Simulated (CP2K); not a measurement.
# C 1s spectrum of mercaptoethylene

The C K edge of one free molecule of mercaptoethylene (C₂H₄S), computed by linear-response time-dependent DFT in CP2K (PBE with 45 % exact exchange, aug-cc-pVTZ basis) at a relaxed geometry; the core level is corrected by the GW2X method. Each line is drawn as a Gaussian of 0.5 eV full width. Dashed lines mark the ionisation thresholds.

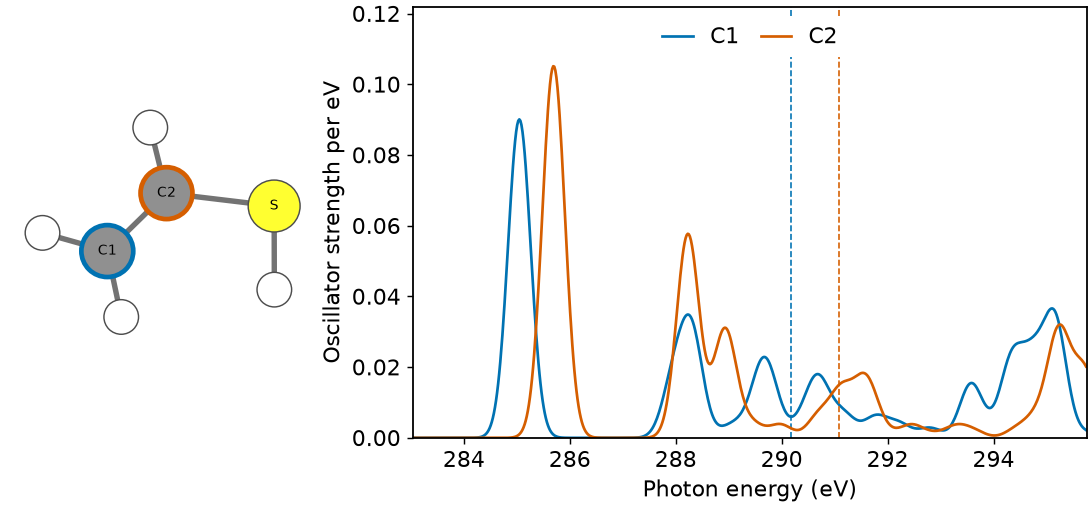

The first maxima lie at 285.0 eV for C1 (bonded to C and two H) and 285.7 eV for C2 (bonded to C, S and H). The level of C2 is the deepest: its ionisation energy, 291.1 eV, exceeds that of C1 by 0.9 eV. C 1s lines computed in this way lie anywhere from about right to 2.5 eV too high, depending on the molecule; vibrations are left out. Past the threshold the finite basis replaces the continuum by separate lines, which shouldn't be read one by one.

Measured cost: 45 s on 2 threads of Arm Neoverse V1, shared host (CP2K, core-level spectrum, PBEh(45%), all-electron, C2H4S, 7 atoms, basis aug-cc-pVTZ).
